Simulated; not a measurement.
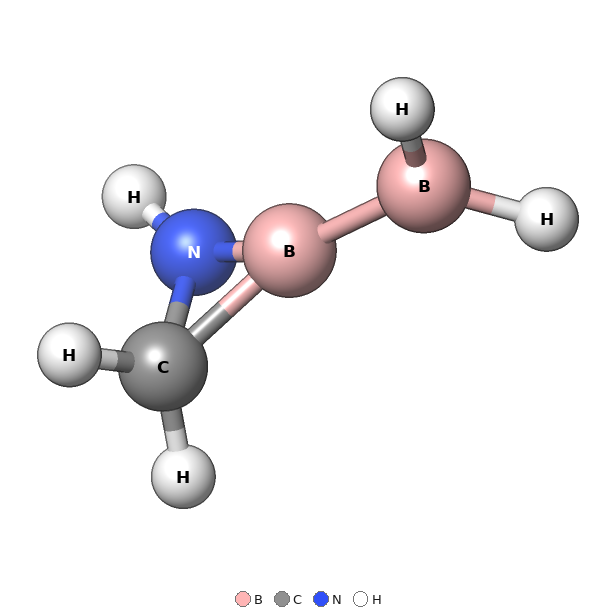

The picture shows the input geometry.

The calculation was set up as follows.

```yaml
crystal:
  periodic: [false, false, false]
  atoms:
    - {symbol: B, position_ang: [-0.727506, 1.327817, -0.994444]}
    - {symbol: B, position_ang: [-0.166410, 0.197357, 0.041015]}
    - {symbol: C, position_ang: [0.575308, -1.198465, 0.211761]}
    - {symbol: N, position_ang: [0.142575, -0.307577, 1.260579]}
    - {symbol: H, position_ang: [0.017997, 2.098196, -1.528961]}
    - {symbol: H, position_ang: [-1.879106, 1.377010, -1.318164]}
    - {symbol: H, position_ang: [0.039412, -2.140951, 0.119158]}
    - {symbol: H, position_ang: [1.640699, -1.259397, -0.010126]}
    - {symbol: H, position_ang: [0.445429, -0.140289, 2.202183]}
basis:
  gaussian: {orbitals: "6-31G*"}
hamiltonian: {xc: {name: BLYP}, dispersion: d4}
md: {timestep: 0.5 fs, n_steps: 50, ensemble: nve, temperature: 1500, initial_velocities: maxwell_boltzmann, seed: 700}
```

It was started with:

```sh
dft run in.yaml --threads 2 --pin off --events-out ev --progress --plain --max-ram 4352MiB
```

Output (its end):

```
mean field -3956.28288072 eV, -145.3907142017 hartree, gradient 2.0e-5 eV, S^2 0.000000; 0 other end points of the search recorded, 0 dependent functions left out
the calculation of the forces begins
reference -3956.28315536 eV, -145.3907242943 hartree; 14, 14 occupied and 56, 56 virtual orbitals, 849 factors
849 factors; their error is unknown
mean field -3956.28288072 eV, -145.3907142017 hartree, gradient 2.0e-5 eV, S^2 0.000000; 1 other end points of the search recorded, 0 dependent functions left out
the calculation of the forces begins
reference -3956.28315536 eV, -145.3907242943 hartree; 14, 14 occupied and 56, 56 virtual orbitals, 849 factors
md step    50: t =    25.00 fs  T =   416.6 K  F+E_penalty+E_count = -3956.57136374 eV  E_kin = 0.376942 eV  conserved = -3956.19442192 eV  (49 SCF iters, 3 dispersion substeps)
Total energy: -3956.57163837 eV, -145.4013258496 hartree
Atom 0 at    -0.711160     1.318022    -1.083785 Å, force    -1.804764    -1.365918     4.108412 eV/Å
Atom 1 at    -0.229339     0.253913     0.129168 Å, force    -1.339701    -0.534395    -0.304425 eV/Å
Atom 2 at     0.577052    -1.101521     0.172415 Å, force     1.728737    -2.587799    -1.680707 eV/Å
Atom 3 at     0.125888    -0.453945     1.331925 Å, force    -0.228287     3.806799     1.853876 eV/Å
Atom 4 at     0.049642     1.451732    -1.809237 Å, force     3.544601     0.884031    -3.314161 eV/Å
Atom 5 at    -1.701994     1.896534    -1.259582 Å, force    -1.123714     0.127147    -0.049356 eV/Å
Atom 6 at     0.261457    -2.188605     0.222110 Å, force     0.209953     0.921922    -0.906086 eV/Å
Atom 7 at     1.648761    -0.938915    -0.198956 Å, force    -0.835168    -0.477276     0.413166 eV/Å
Atom 8 at     0.717237     0.091103     1.999921 Å, force    -0.151656    -0.774511    -0.120719 eV/Å
Dipole moment:     0.265711     0.033967     0.135258 e Å
```

The calculation finished and met its thresholds.

Run time: the run behind this (9 atoms in its input) needed 46 s on 2 threads of Arm Neoverse V1. The host was shared, so the time is rough. The program was a development build.
